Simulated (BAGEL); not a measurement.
**triplet BH2Br at 6 levels**

We compute a comparison of 6 runs (UHF/STO-3G, ROHF/6-31G*, UHF/6-31G*, ROHF/def2-TZVP, UHF/def2-TZVP, CASPT2(12,10)/6-31G*) of triplet BH2Br. 

The calculation is run with BAGEL 1.2.2.

3 further runs of the same task are left out: 3 set aside as unsound or not needed.

**1. The system as given**

BH2Br has 4 atoms, charge 0, and is taken as a triplet. As SMILES of the parent species, `BBr`. Geometry: relaxed at PBE0-D4/def2-TZVP. That shape belongs to the parent species and isn't relaxed for this state.

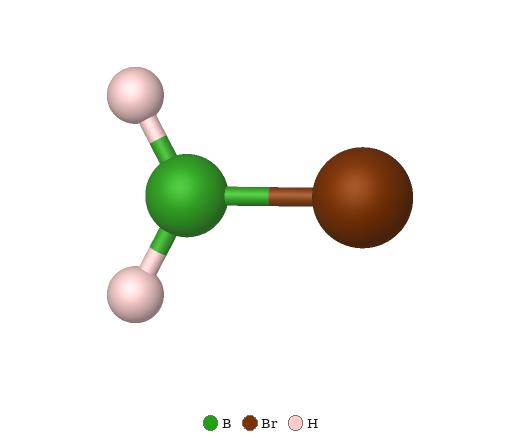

The structure, seen from a chosen angle (boron green, bromine brown, hydrogen pink).

**2. The energy at UHF/STO-3G (density fitting with qzvpp-jkfit) (run 1)**

File job.json:

```json
{ "bagel" : [

{
  "title" : "molecule",
  "basis" : "sto-3g",
  "df_basis" : "qzvpp-jkfit",
  "angstrom" : "true",
  "geometry" : [
    { "atom" : "B", "xyz" : [   -0.153900,    0.025000,   -0.096900 ] },
    { "atom" : "Br", "xyz" : [    1.470100,   -0.363400,    0.790800 ] },
    { "atom" : "H", "xyz" : [   -1.111200,   -0.617300,    0.191700 ] },
    { "atom" : "H", "xyz" : [   -0.149500,    0.895400,   -0.905900 ] }
  ]
},
{
  "title" : "uhf",
  "nopen" : 2
},
{
  "title" : "print",
  "file" : "orbitals.molden",
  "orbitals" : "true"
}

]}
```

Launch:

```sh
$ BAGEL_NUM_THREADS=1 BAGEL job.json > job.out
```

What it wrote:

```text
* using 1 threads per process

  ===============================================================
  ===============================================================

  *** Geometry ***

  { "atom" : "B", "xyz" : [     -0.290829,      0.047243,     -0.183114 ] },
  { "atom" : "Br", "xyz" : [      2.778086,     -0.686726,      1.494395 ] },
  { "atom" : "H", "xyz" : [     -2.099864,     -1.166528,      0.362260 ] },
  { "atom" : "H", "xyz" : [     -0.282514,      1.692061,     -1.711903 ] },

  Number of auxiliary basis functions:      377

  Since a DF basis is specified, we compute 2- and 3-index integrals:
    o Being stored without compression. Storage requirement is 0.002 GB

  Number of basis functions:       25
  Number of electrons      :       42

    * METHOD: MOLECULE                             0.09

  *** Open-shell HF ***

  === Nuclear Repulsion ===
    67.5893265299

      * DIIS with orbital gradients will be used.

  === UHF iteration (sto-3g) ===
      0      -2569.99292809          0.01335413           0.02
      1      -2570.01322014          0.00522049           0.02
      2      -2570.01839016          0.00345302           0.02
      3      -2570.02277079          0.00217381           0.02
      4      -2570.02553479          0.00040649           0.02
      5      -2570.02554121          0.00020462           0.02
      6      -2570.02557681          0.00002156           0.02
      7      -2570.02557996          0.00000991           0.02
      8      -2570.02558107          0.00000107           0.02
      9      -2570.02558109          0.00000020           0.02
     10      -2570.02558109          0.00000008           0.02
     11      -2570.02558109          0.00000004           0.02
     12      -2570.02558109          0.00000002           0.02
     13      -2570.02558109          0.00000001           0.02
     14      -2570.02558109          0.00000000           0.02
    * SCF iteration converged.

    * S^2 (UHF) is 2.0077

    * Permanent dipole moment:
           (   -1.259524,     0.301189,    -0.688508) a.u.

    * METHOD: UHF                                  0.35

    * METHOD: PRINT                                0.00

  ===============================================================
```

Run time: 0.56 s. Hardware: 1 thread of Arm Neoverse V1, shared host.

**3. A single-point energy at ROHF/6-31G(d) (density fitting with qzvpp-jkfit, spherical functions) (run 2)**

File calc.json:

```json
{ "bagel": [

{
  "title": "molecule",
  "basis": "6-31gs.json",
  "df_basis": "qzvpp-jkfit",
  "angstrom": true,
  "geometry": [
    { "atom": "B", "xyz": [   -0.153900,    0.025000,   -0.096900 ] },
    { "atom": "Br", "xyz": [    1.470100,   -0.363400,    0.790800 ] },
    { "atom": "H", "xyz": [   -1.111200,   -0.617300,    0.191700 ] },
    { "atom": "H", "xyz": [   -0.149500,    0.895400,   -0.905900 ] }
  ]
},
{ "title": "rohf", "nopen": 2 },
{ "title": "print", "file": "orbitals.molden", "orbitals": true }

]}
```

The basis set 6-31G* is read from a file made from the Basis Set Exchange's data (not shown).

Launch:

```sh
$ BAGEL_NUM_THREADS=1 BAGEL calc.json > calc.out
```

What it wrote:

```text
* using 1 threads per process

  ===============================================================
  ===============================================================

  *** Geometry ***

  { "atom" : "B", "xyz" : [     -0.290829,      0.047243,     -0.183114 ] },
  { "atom" : "Br", "xyz" : [      2.778086,     -0.686726,      1.494395 ] },
  { "atom" : "H", "xyz" : [     -2.099864,     -1.166528,      0.362260 ] },
  { "atom" : "H", "xyz" : [     -0.282514,      1.692061,     -1.711903 ] },

  Number of auxiliary basis functions:      377

  Since a DF basis is specified, we compute 2- and 3-index integrals:
    o Being stored without compression. Storage requirement is 0.008 GB

  Number of basis functions:       50
  Number of electrons      :       42

    * METHOD: MOLECULE                             0.12

  *** Open-shell HF ***

  === Nuclear Repulsion ===
    67.5893265299

      * DIIS with orbital gradients will be used.

  === ROHF iteration (6-31gs.json) ===
      0      -2597.74718975          0.01776681           0.04
      1      -2597.77125218          0.00513204           0.04
      2      -2597.77561990          0.00268836           0.04
      3      -2597.77794759          0.00202378           0.04
      4      -2597.78011765          0.00175806           0.04
      5      -2597.78319142          0.00098248           0.04
      6      -2597.78378321          0.00078699           0.04
      7      -2597.78422178          0.00038307           0.04
      8      -2597.78410283          0.00008271           0.04
      9      -2597.78418690          0.00001010           0.04
     10      -2597.78417820          0.00000249           0.04
     11      -2597.78417935          0.00000078           0.04
     12      -2597.78417920          0.00000030           0.04
     13      -2597.78417924          0.00000007           0.04
     14      -2597.78417927          0.00000003           0.04
     15      -2597.78417927          0.00000002           0.04
     16      -2597.78417927          0.00000002           0.04
     17      -2597.78417927          0.00000001           0.04
    * SCF iteration converged.

    * S^2 (ROHF) is 2.0000

    * Permanent dipole moment:
           (   -1.075635,     0.257146,    -0.588062) a.u.

    * METHOD: ROHF                                 0.87

    * METHOD: PRINT                                0.01

  ===============================================================
```

It took 1.1 s on 1 thread of Arm Neoverse V1, shared host.

**4. A single-point energy at UHF/6-31G(d) (density fitting with qzvpp-jkfit, spherical functions) (run 3)**

File input.json:

```json
{ "bagel": [

{
  "title": "molecule",
  "basis": "6-31gs.json",
  "df_basis": "qzvpp-jkfit",
  "angstrom": true,
  "geometry": [
    { "atom": "B", "xyz": [      -0.153900,       0.025000,      -0.096900 ] },
    { "atom": "Br", "xyz": [       1.470100,      -0.363400,       0.790800 ] },
    { "atom": "H", "xyz": [      -1.111200,      -0.617300,       0.191700 ] },
    { "atom": "H", "xyz": [      -0.149500,       0.895400,      -0.905900 ] }
  ]
},

{ "title": "uhf", "nopen": 2 },

{ "title": "print", "file": "orbitals.molden", "orbitals": true }

]}
```

The basis set 6-31G* is read from a file made from the Basis Set Exchange's data (not shown).

Launch:

```sh
$ BAGEL_NUM_THREADS=1 BAGEL input.json > input.out
```

What it wrote:

```text
* using 1 threads per process

  ===============================================================
  ===============================================================

  *** Geometry ***

  { "atom" : "B", "xyz" : [     -0.290829,      0.047243,     -0.183114 ] },
  { "atom" : "Br", "xyz" : [      2.778086,     -0.686726,      1.494395 ] },
  { "atom" : "H", "xyz" : [     -2.099864,     -1.166528,      0.362260 ] },
  { "atom" : "H", "xyz" : [     -0.282514,      1.692061,     -1.711903 ] },

  Number of auxiliary basis functions:      377

  Since a DF basis is specified, we compute 2- and 3-index integrals:
    o Being stored without compression. Storage requirement is 0.008 GB

  Number of basis functions:       50
  Number of electrons      :       42

    * METHOD: MOLECULE                             0.12

  *** Open-shell HF ***

  === Nuclear Repulsion ===
    67.5893265299

      * DIIS with orbital gradients will be used.

  === UHF iteration (6-31gs.json) ===
      0      -2597.74718975          0.01776681           0.04
      1      -2597.77685575          0.00509920           0.04
      2      -2597.78186732          0.00257141           0.04
      3      -2597.78418025          0.00188182           0.04
      4      -2597.78620610          0.00159997           0.04
      5      -2597.78962776          0.00092124           0.04
      6      -2597.79028453          0.00055376           0.04
      7      -2597.79028391          0.00030704           0.04
      8      -2597.79036008          0.00014876           0.04
      9      -2597.79036621          0.00002433           0.04
     10      -2597.79036782          0.00000531           0.04
     11      -2597.79036818          0.00000229           0.04
     12      -2597.79036823          0.00000085           0.04
     13      -2597.79036824          0.00000028           0.04
     14      -2597.79036824          0.00000010           0.04
     15      -2597.79036824          0.00000004           0.04
     16      -2597.79036824          0.00000002           0.04
     17      -2597.79036824          0.00000002           0.04
     18      -2597.79036824          0.00000001           0.04
     19      -2597.79036824          0.00000001           0.04
    * SCF iteration converged.

    * S^2 (UHF) is 2.0146

    * Permanent dipole moment:
           (   -1.086247,     0.259690,    -0.593853) a.u.

    * METHOD: UHF                                  0.95

    * METHOD: PRINT                                0.01

  ===============================================================
```

Wall time 1.2 s (1 thread of Arm Neoverse V1, shared host).

Runs 4 to 5 aren't shown in full; the table further down has their settings and results.

**5. A single-point energy at CASPT2(12,10)/6-31G(d) (density fitting with qzvpp-jkfit, spherical functions) (run 6)**

File job.json:

```json
{ "bagel" : [

{
  "title" : "molecule",
  "basis" : "6-31gs.json",
  "df_basis" : "qzvpp-jkfit",
  "angstrom" : true,
  "geometry" : [
    { "atom" : "B", "xyz" : [      -0.153900,       0.025000,      -0.096900 ] },
    { "atom" : "Br", "xyz" : [       1.470100,      -0.363400,       0.790800 ] },
    { "atom" : "H", "xyz" : [      -1.111200,      -0.617300,       0.191700 ] },
    { "atom" : "H", "xyz" : [      -0.149500,       0.895400,      -0.905900 ] }
  ]
},

{
  "title" : "hf"
},

{
  "title" : "casscf",
  "nstate" : 1,
  "nact" : 10,
  "nclosed" : 15,
  "nspin" : 2,
  "maxiter" : 200,
  "natocc" : true
},

{
  "title" : "print",
  "file" : "orbitals.molden",
  "orbitals" : true
},

{
  "title" : "smith",
  "method" : "caspt2",
  "ms" : true,
  "xms" : true,
  "sssr" : true,
  "shift" : 0.0,
  "ncore" : 10
}

]}
```

The basis set 6-31G* is read from a file made from the Basis Set Exchange's data (not shown).

Launch:

```sh
$ BAGEL_NUM_THREADS=1 BAGEL job.json > job.out
```

What it wrote:

```text
* using 1 threads per process

  ===============================================================
  ===============================================================

  *** Geometry ***

  { "atom" : "B", "xyz" : [     -0.290829,      0.047243,     -0.183114 ] },
  { "atom" : "Br", "xyz" : [      2.778086,     -0.686726,      1.494395 ] },
  { "atom" : "H", "xyz" : [     -2.099864,     -1.166528,      0.362260 ] },
  { "atom" : "H", "xyz" : [     -0.282514,      1.692061,     -1.711903 ] },

  Number of auxiliary basis functions:      377

  Since a DF basis is specified, we compute 2- and 3-index integrals:
    o Being stored without compression. Storage requirement is 0.008 GB

  Number of basis functions:       50
  Number of electrons      :       42

    * METHOD: MOLECULE                             0.12

  *** RHF ***

  === Nuclear Repulsion ===
    67.5893265299

      * DIIS with orbital gradients will be used.

  === RHF iteration (6-31gs.json) ===
      0      -2597.93841370          0.00916036           0.02
      1      -2597.96145912          0.00333281           0.02
      2      -2597.96394602          0.00137557           0.02
[... 8 lines of this table left out ...]
     11      -2597.96438305          0.00000001           0.02
    * SCF iteration converged.

    * Permanent dipole moment:
           (    0.370657,    -0.088602,     0.202735) a.u.

    * METHOD: HF                                   0.38

  ---------------------------
      CASSCF calculation
  ---------------------------

    * nstate   :      1
    * nclosed  :     15
    * nact     :     10
    * nvirt    :     25
  === CASSCF iteration (6-31gs.json) ===

    * Using the second-order algorithm

      0  0     -2597.79118623     1.18e-02      0.51

      1  0     -2597.82868806     1.86e-03      0.43
[... 61 lines of this table left out ...]
     32  0     -2597.83900373     8.09e-09      0.44

    * Second-order optimization converged. *

     guess   0:   closed 11111.....           open .....11...

  === FCI iteration ===

      0  0     -2597.77954143     1.60e-03      0.02
      1  0     -2597.83371655     5.15e-04      0.02
      2  0     -2597.83841481     1.69e-04      0.02
[... 13 lines of this table left out ...]
     16  0 *   -2597.83900373     9.54e-11      0.02

     * ci vector, state   0, <S^2> = 2.0000
       22222aa...     0.9738017666
       222ba2aa..     0.0702519511
       22a22aba..     0.0554283311

    * METHOD: CASSCF                              14.67

    * METHOD: PRINT                                0.01

  === SMITH program ===

    * freezing 10 orbitals

    * Approximate memory requirement for SMITH calulation per MPI process:
      o Storage requirement for T-amplitude, lambda, and residual is 0.00 GB
      o Storage requirement for MO integrals is 0.00 GB
    * Calculating and saving rdm4f

    * Zeroth order energy : state  0       -6.7086659216

    * CASPT2 iteration is performed using redundant basis

      ---- iteration ----

        0    -0.28944102     0.00545473      0.24
        1    -0.29028017     0.00063390      0.24
        2    -0.29030151     0.00008202      0.24
        3    -0.29030174     0.00000829      0.25
        4    -0.29030174     0.00000119      0.25
        5    -0.29030174     0.00000013      0.25

      -------------------

    * CASPT2 energy : state  0    -2598.1293054763
        reference weight              0.9269111016

    * METHOD: SMITH                               10.79

  ===============================================================
```

Run time: 26 s. Hardware: 1 thread of Arm Neoverse V1, shared host; peak memory 3.5 GiB.

**6. The series**

```
run                                                                         level  iteration cap  active rule   energy (Eh)  dipole moment (D)   ⟨S²⟩  wall time
  1                                 UHF/STO-3G (density fitting with qzvpp-jkfit)              –            –  -2570.025581               3.73  2.008     0.56 s
  2           ROHF/6-31G* (density fitting with qzvpp-jkfit, spherical functions)              –            –  -2597.784179               3.18  2.000      1.1 s
  3            UHF/6-31G* (density fitting with qzvpp-jkfit, spherical functions)              –            –  -2597.790368               3.22  2.015      1.2 s
  4                             ROHF/def2-TZVP (density fitting with qzvpp-jkfit)              –            –  -2598.113780               3.27  2.000      2.2 s
  5                              UHF/def2-TZVP (density fitting with qzvpp-jkfit)              –            –  -2598.121172               3.29  2.018      2.3 s
  6  CASPT2(12,10)/6-31G* (density fitting with qzvpp-jkfit, spherical functions)            200      valence  -2598.129305                  –      –       26 s
```

**7. Results**

```
           quantity           value
run 6: total energy  -2598.12931 Eh
```

Over runs 1, 2, 3, 4, 5 the dipole moment (its size) runs from 3.18 D (ROHF/6-31G*) to 3.73 D (UHF/STO-3G). The two ends differ in method and basis. In run 1 the basis is minimal, so the values are rough. All runs together took 34 s, the longest 26 s.
